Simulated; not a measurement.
**doublet [C3H2]+: levels of theory compared**

Aim: a comparison of 6 runs (U-wB97M-V/STO-3G, UCAM-B3LYP/STO-3G, UPBE0/STO-3G, UMP2/STO-3G, UCCSDTQ/STO-3G, UCCSD(T)/STO-3G) of doublet [C3H2]+. 

The calculation is run with an electronic-structure code.

34 further runs of the same task are left out: 2 that didn't finish, 32 set aside as unsound or not needed.

## (1) The molecule

[C3H2]+ has 5 atoms, charge +1, and is taken as a doublet. SMILES of the parent species: `[CH]C#C`. The coordinates come from a GFN2-xTB relaxation. That shape belongs to the parent species and isn't relaxed for this state.

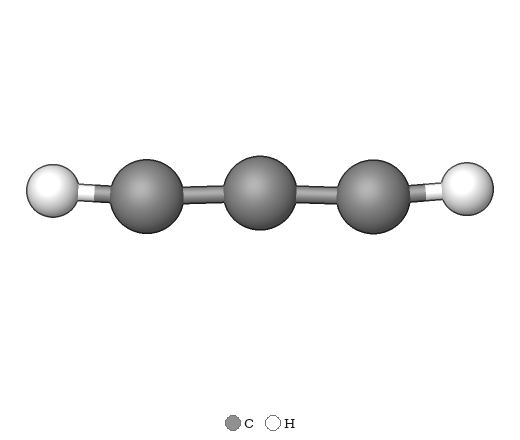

Viewed from a chosen angle; carbon grey, hydrogen white.

## (2) The energy at U-wB97M-V/STO-3G (run 1)

File molecule.yaml:

```yaml
crystal:
  periodic: [false, false, false]
  atoms:
    - {symbol: C, position_ang: [-0.923870, 0.606990, -0.606140]}
    - {symbol: C, position_ang: [0.000820, 0.001660, 0.001450]}
    - {symbol: C, position_ang: [0.873340, -0.679490, 0.607010]}
    - {symbol: H, position_ang: [-1.628170, 1.198600, -1.108000]}
    - {symbol: H, position_ang: [1.677880, -1.127760, 1.105670]}
basis:
  gaussian: {orbitals: STO-3G}
total_charge: 1
magnetization: {spin_polarized: true, initial_magnetization: 1}
hamiltonian: {xc: {name: wB97M-V}}
accuracy: high
```

Run with:

```bash
$ dft run molecule.yaml --threads 1 --pin off --max-ram 2610MiB --events-out events.jsonl --progress --plain --runs-dir runs
```

Standard output:

```text
Warning: RAYON_NUM_THREADS=1 ignored (pool sized by the plan → 1); use --threads N
Functional definition: wB97M-V
  name "wB97M-V"
  parameter omega = 0.3/bohr
  parameter cx = 0.15
  parameter cx01 = 1.007
  parameter cx10 = 0.259
  parameter css00 = 0.443
  parameter css04 = -1.437
  parameter css10 = -4.535
  parameter css20 = -3.390
  parameter css43 = 4.278
  parameter cos00 = 1.000
  parameter cos10 = 1.358
  parameter cos20 = 2.924
  parameter cos21 = -8.812
  parameter cos60 = -1.390
  parameter cos61 = 9.142
  parameter b = 6.0
  parameter c = 0.01
  gx(w, u) = 1 - cx + cx01*u + cx10*w
  gss(w, u) = css00 + css04*u^4 + css10*w + css20*w^2 + css43*w^4*u^3
  gos(w, u) = cos00 + cos10*w + (cos20 + cos21*u)*w^2 + (cos60 + cos61*u)*w^6
  exchange = spin_sum(e_x_unif_sr(omega)*gx(b97_w, b97_u_x)) + cx*exact_x_sr(omega) + exact_x_lr(omega)
  correlation = spin_sum(e_c_pw_mod_same_spin*gss(b97_w, b97_u_same))
      + integral(e_c_pw_mod_opposite_spin*gos(b97_w_opposite, b97_u_opposite)) + vv10(b, c)
290 factors; integrals over basis functions are off by at most 6.4e-9 eV
136 factors; integrals over basis functions are off by at most 6.5e-10 eV
mean field evaluation 1: about -3089.9687 eV, gradient 1.1e1 eV
mean field evaluation 2: about -3090.4249 eV, gradient 8.7e0 eV
mean field evaluation 4: about -3090.8415 eV, gradient 3.9e-1 eV
mean field evaluation 8: about -3090.7562 eV, gradient 1.2e-2 eV
mean field evaluation 16: about -3090.7562 eV, gradient 1.6e-3 eV
mean field evaluation 32: about -3090.7431 eV, gradient 7.0e-1 eV
mean field -3090.75622857 eV, -113.5831964102 hartree, gradient 2.5e-8 eV, S^2 0.779892; 4 other end points of the search recorded, 0 dependent functions left out
reference -3090.75623067 eV, -113.5831964874 hartree; 10, 9 occupied and 7, 8 virtual orbitals, 290 factors
Total energy: -3090.75623067 eV, -113.5831964874 hartree
```

Run time: 32 s. Hardware: 1 thread of Arm Neoverse V1, shared host; peak memory 0.42 GiB.

## (3) The energy at UCAM-B3LYP/STO-3G (run 2)

File run.yaml:

```yaml
crystal:
  periodic: [false, false, false]
  atoms:
    - {symbol: C, position_ang: [-0.923870, 0.606990, -0.606140]}
    - {symbol: C, position_ang: [0.000820, 0.001660, 0.001450]}
    - {symbol: C, position_ang: [0.873340, -0.679490, 0.607010]}
    - {symbol: H, position_ang: [-1.628170, 1.198600, -1.108000]}
    - {symbol: H, position_ang: [1.677880, -1.127760, 1.105670]}
basis:
  gaussian:
    orbitals: STO-3G
total_charge: 1
magnetization:
  spin_polarized: true
  initial_magnetization: 1
hamiltonian:
  xc: {name: CAM-B3LYP}
accuracy: high
```

Run with:

```bash
$ dft run run.yaml --threads 1 --pin off --max-ram 2610MiB --events-out events.jsonl --progress --plain --runs-dir runs
```

Standard output, shortened:

```text
Warning: RAYON_NUM_THREADS=1 ignored (pool sized by the plan → 1); use --threads N
Functional definition: CAM-B3LYP
  name "CAM-B3LYP"
[...]
290 factors; integrals over basis functions are off by at most 6.4e-9 eV
146 factors; integrals over basis functions are off by at most 7.0e-10 eV
[...]
mean field -3088.92763049 eV, -113.5159966700 hartree, gradient 2.2e-8 eV, S^2 0.791070; 4 other end points of the search recorded, 0 dependent functions left out
reference -3088.92764325 eV, -113.5159971389 hartree; 10, 9 occupied and 7, 8 virtual orbitals, 290 factors
Total energy: -3088.92764325 eV, -113.5159971389 hartree
```

Run time: 3.3 s. Hardware: 1 thread of Arm Neoverse V1, shared host; peak memory 0.12 GiB.

Runs 3 to 4 aren't shown in full; the table further down has their settings and results.

## (4) The energy at UCCSDTQ/STO-3G (run 5)

File job.yaml:

```yaml
crystal:
  periodic: [false, false, false]
  atoms:
    - symbol: C
      position_ang: [-0.923870, 0.606990, -0.606140]
    - symbol: C
      position_ang: [0.000820, 0.001660, 0.001450]
    - symbol: C
      position_ang: [0.873340, -0.679490, 0.607010]
    - symbol: H
      position_ang: [-1.628170, 1.198600, -1.108000]
    - symbol: H
      position_ang: [1.677880, -1.127760, 1.105670]
basis:
  gaussian: {orbitals: STO-3G}
total_charge: 1
accuracy: high
magnetization: {spin_polarized: true, initial_magnetization: 1}
correlation: {method: ccsdtq, frozen_orbitals: {C: 1, H: 0}}
scf: {omitted_lower_state_checks: [cluster_reference, increment]}
```

Run with:

```bash
$ dft run job.yaml --threads 1 --pin off --max-ram 2610MiB --events-out events.jsonl --progress --plain --runs-dir runs
```

Standard output:

```text
Warning: RAYON_NUM_THREADS=1 ignored (pool sized by the plan → 1); use --threads N
[... 14 lines left out ...]
3 core orbitals not correlated: weight in the atoms' cores, before any rotation towards them, 1.000 or more for the frozen orbitals, at most 0.000 for the correlated occupied ones
[... 58 lines left out ...]
Total energy: -3078.32892534 eV, -113.1265014401 hartree
Checks for a lower state left out: cluster_reference, increment
```

Run time: 80 s. Hardware: 1 thread of Arm Neoverse V1, shared host; peak memory 0.29 GiB.

## (5) The energy at UCCSD(T)/STO-3G (run 6)

molecule.yaml: that of step 2 with these lines changed.

```diff
@@ -9,6 +9,13 @@
 basis:
-  gaussian: {orbitals: STO-3G}
+  gaussian:
+    orbitals: STO-3G
 total_charge: 1
-magnetization: {spin_polarized: true, initial_magnetization: 1}
-hamiltonian: {xc: {name: wB97M-V}}
+magnetization:
+  spin_polarized: true
+  initial_magnetization: 1
+correlation:
+  method: ccsd_t
+  frozen_orbitals: {C: 1, H: 0}
 accuracy: high
+scf:
+  omitted_lower_state_checks: [cluster_reference, increment]
```

Run with:

```bash
$ dft run molecule.yaml --threads 1 --pin off --max-ram 2610MiB --events-out events.jsonl --progress --plain --runs-dir runs
```

Standard output:

```text
Warning: RAYON_NUM_THREADS=1 ignored (pool sized by the plan → 1); use --threads N
[... 14 lines left out ...]
3 core orbitals not correlated: weight in the atoms' cores, before any rotation towards them, 1.000 or more for the frozen orbitals, at most 0.000 for the correlated occupied ones
[... 37 lines left out ...]
Total energy: -3078.25403439 eV, -113.1237492483 hartree
Checks for a lower state left out: cluster_reference, increment
```

Wall time 0.46 s (1 thread of Arm Neoverse V1, shared host).

## (6) Overview of the runs

| run | level | frozen core orbitals | energy (Eh) | ⟨S²⟩ | wall time |
| --- | --- | --- | --- | --- | --- |
| 1 | U-wB97M-V/STO-3G | – | -113.583196 | 0.780 | 32 s |
| 2 | UCAM-B3LYP/STO-3G | – | -113.515997 | 0.791 | 3.3 s |
| 3 | UPBE0/STO-3G | – | -113.463638 | 0.787 | 2.9 s |
| 4 | UMP2/STO-3G | 3 | -113.071441 | 1.022 | 0.28 s |
| 5 | UCCSDTQ/STO-3G | 3 | -113.126501 | 1.022 | 80 s |
| 6 | UCCSD(T)/STO-3G | 3 | -113.123749 | 1.022 | 0.46 s |

## (7) Summary of results

| quantity | value |
| --- | --- |
| run 6: total energy | -113.12375 Eh |
| run 6: correlation energy (3 core orbitals frozen) | -197.8 mEh |
| run 6: (T) correction | -7.01 mEh |
| run 6: ⟨S²⟩ of the reference determinant | 1.022 |
| run 6: T1 diagnostic | 0.049 |

What this shows: Totals of different functionals can't be ranked against each other. In runs 1, 2, 3, 4, 5, 6 the basis is minimal, so the values are rough. Spin contamination of the reference: run 4 ⟨S²⟩ = 1.02, run 5 ⟨S²⟩ = 1.02, run 6 ⟨S²⟩ = 1.02. All runs together took 2 min, the longest 80 s.
